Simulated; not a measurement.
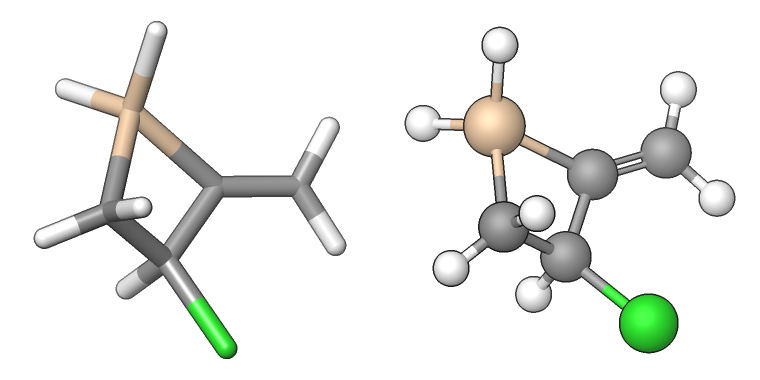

(Drawn from a calculation with the program.)

Both panels show the same species. Colours: carbon grey, silicon light orange, chlorine green, hydrogen white.

Question: Which formula does it have?

Answer: C4H7ClSi, 13 atoms: 4 carbon, 7 hydrogen, 1 chlorine and 1 silicon.

Question: Does it have rings?

Answer: Independent rings (smallest set): 1 of 4 members.

Cost: the run behind this (13 atoms in its input) took 18 s of wall time on 2 threads of AMD EPYC 7R13. The host was shared with other jobs. The program was a development build.
